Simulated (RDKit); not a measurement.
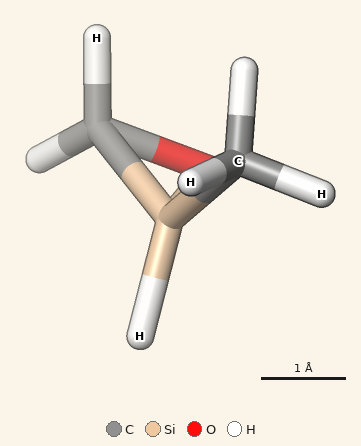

*The starting structure (stick view, seen at a tilt).*

## Geometry relaxation of C2H6OSi

System: C2H6OSi, SMILES C[SiH]1CO1.
Method: MMFF94 (RDKit 2026.09.1).

The geometry comes from this level: GFN2-xTB.

Input (job.py):
```python
import json
import numpy as np
from rdkit import Chem
from rdkit.Chem import AllChem

m = Chem.MolFromMolFile("mol.sdf", removeHs=False)
symbols = [a.GetSymbol() for a in m.GetAtoms()]
start = m.GetConformer().GetPositions().copy()

props = AllChem.MMFFGetMoleculeProperties(m, mmffVariant="MMFF94")
ff = AllChem.MMFFGetMoleculeForceField(m, props)
e0 = ff.CalcEnergy()
print(f"start   E = {e0:.5f} kcal/mol")
path, flag, n = [], 1, 0
while flag and n < 2000:
    flag = ff.Minimize(maxIts=50, forceTol=0.0001)
    n += 50
    path.append((n, ff.CalcEnergy(), m.GetConformer().GetPositions().tolist()))
    print(f"{n:5d}   E = {path[-1][1]:.5f} kcal/mol")
print("converged" if flag == 0 else "iteration limit reached")
final = m.GetConformer().GetPositions()
for a, p in zip(symbols, final):
    print(f"{a:<2} {p[0]:11.5f} {p[1]:11.5f} {p[2]:11.5f}")
print(f"energy gained {e0 - path[-1][1]:.4f} kcal/mol")
json.dump(dict(symbols=symbols, start=start.tolist(), start_energy=e0, energy=path[-1][1], final=final.tolist(), path=path, success=flag == 0), open("results.json", "w"))
```

File mol.sdf:
```

     RDKit          3D

 10 10  0  0  0  0  0  0  0  0999 V2000
   -1.0616    1.1897   -0.0636 C   0  0  0  0  0  0  0  0  0  0  0  0
    0.2383   -0.0611   -0.6124 Si  0  0  1  0  0  4  0  0  0  0  0  0
    1.0915   -1.1491    0.6104 C   0  0  0  0  0  0  0  0  0  0  0  0
   -0.0136   -1.6406   -0.2307 O   0  0  0  0  0  0  0  0  0  0  0  0
   -0.6849    2.2055   -0.1328 H   0  0  0  0  0  0  0  0  0  0  0  0
   -1.3730    1.0139    0.9628 H   0  0  0  0  0  0  0  0  0  0  0  0
   -1.9456    1.1238   -0.6918 H   0  0  0  0  0  0  0  0  0  0  0  0
    0.9053    0.1480   -1.8836 H   0  0  0  0  0  0  0  0  0  0  0  0
    2.0144   -1.6621    0.3831 H   0  0  0  0  0  0  0  0  0  0  0  0
    0.8292   -1.1680    1.6585 H   0  0  0  0  0  0  0  0  0  0  0  0
  2  1  1  0
  3  2  1  0
  4  3  1  0
  4  2  1  0
  5  1  1  0
  6  1  1  0
  7  1  1  0
  2  8  1  6
  9  3  1  0
 10  3  1  0
M  END
$$$$
```

Command:
```bash
python job.py
```

The program's output:
```
start   E = 4.85053 kcal/mol
   50   E = 1.28523 kcal/mol
converged
C     -1.00915     1.14214    -0.04972
Si     0.27631    -0.02073    -0.59624
C      1.00113    -1.21344     0.60408
O     -0.04321    -1.60765    -0.28218
H     -0.67069     2.18063    -0.12238
H     -1.29996     0.97025     0.99164
H     -1.91631     1.05546    -0.65626
H      0.90189     0.12435    -1.93295
H      2.00289    -1.56166     0.39719
H      0.75710    -1.06935     1.64673
energy gained 3.5653 kcal/mol
```

Key numbers:

```tsv
quantity	value
outcome	converged
total energy	0.002048 hartree
hardware	1 thread of Intel Xeon (Sapphire Rapids), 64 GiB of memory available, shared host
peak memory	0.073 GiB
```

The RDKit run behind this (10 atoms in its input) took 0.2 s of wall time on one thread of Intel Xeon Platinum 8488C (Sapphire Rapids). The machine was shared, so the time is rough.
